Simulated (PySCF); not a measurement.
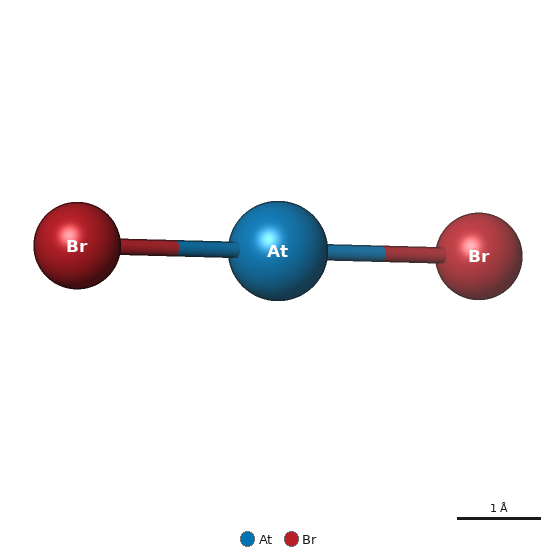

The species has charge −1 and is a spin singlet. The geometry was computed by an optimisation with B3LYP/def2-SVPD with core potentials.

> What is the molecular formula?

AtBr₂⁻, 3 atoms: 1 astatine and 2 bromine.

> What is the point group of this geometry?

D∞h.

The parts below concern this one geometry. Atoms keep their numbers from picture to picture.

**Geometry**

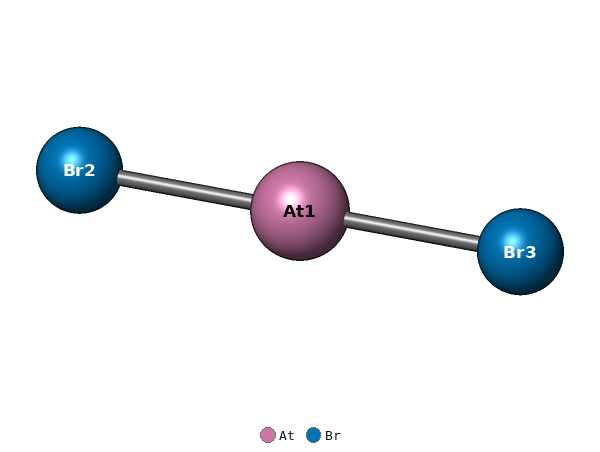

> What is the geometry at At1?

At1 has 2 neighbours (Br2 at 2.87, Br3 at 2.87 Å); the arrangement is linear.

**Vibrations**

Harmonic vibrations computed with RKS-based B3LYP, At def2-SVPD with ECP60, Br def2-SVPD; scalar-relativistic core potentials; density fitting (PySCF 2.14.0) at a stationary point of the same level.

> How many vibrational modes are there, and where do they lie?

4 modes: 59, 59, 145, 154 cm⁻¹.

**Thermal motion**

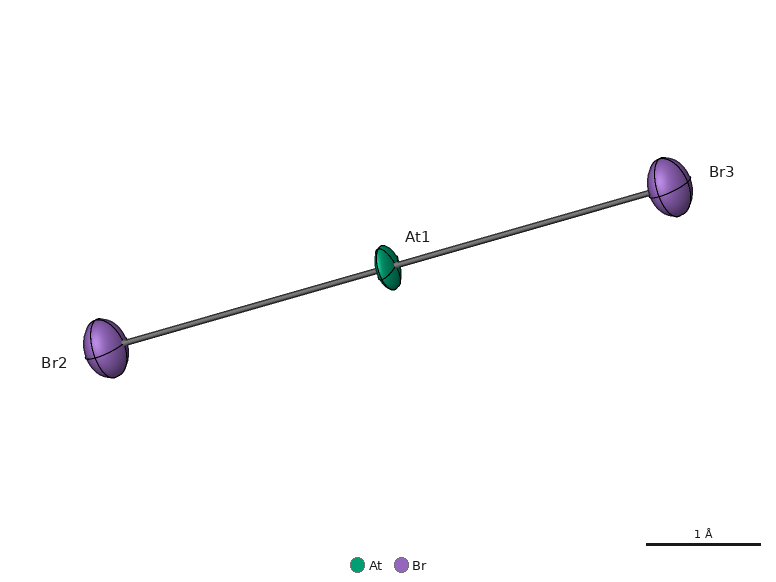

Displacement ellipsoids at the 50 % level, enlarged 2 times, from the internal vibrations of the free molecule (harmonic, no overall translation or rotation; no half-axis is drawn under 0.075 Å). Vibrations computed with RKS-based B3LYP, At def2-SVPD with ECP60, Br def2-SVPD; scalar-relativistic core potentials; density fitting (PySCF 2.14.0). Temperature: 298 K.

> Which atom moves most?

Br2, Br3, with U_eq = 0.0061 Å².

List U_eq and the three principal root-mean-square amplitudes for each kind of atom.

```
    atom  U_eq (Å²)   rms amplitudes (Å)
     At1     0.0030  0.025, 0.065, 0.065
Br2, Br3     0.0061  0.058, 0.086, 0.086
```

**Charges**

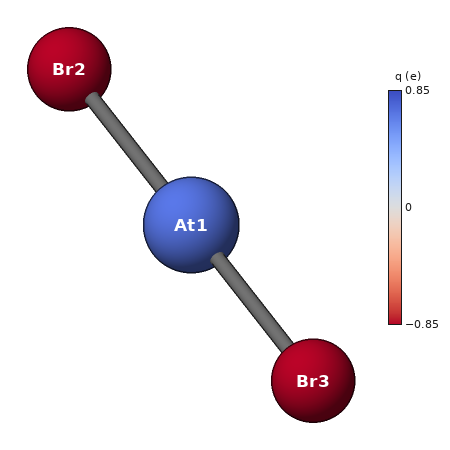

Atoms are coloured by their atomic polar tensor charges. Properties computed with RKS-based B3LYP, At def2-SVPD with ECP60, Br def2-SVPD; scalar-relativistic core potentials; density fitting (PySCF 2.14.0).

List the atomic polar tensor charges.

```
atom  value (e)
 At1       0.69
 Br2      −0.85
 Br3      −0.85
```

Time and hardware: of two timed runs behind this (inputs of 3 atoms), the shorter took 16 s of wall time and the longer 18 s, on 2 to 4 threads of Intel Xeon 6975P-C (Granite Rapids), where recorded. Some hosts were shared with other jobs, which can slow a run.
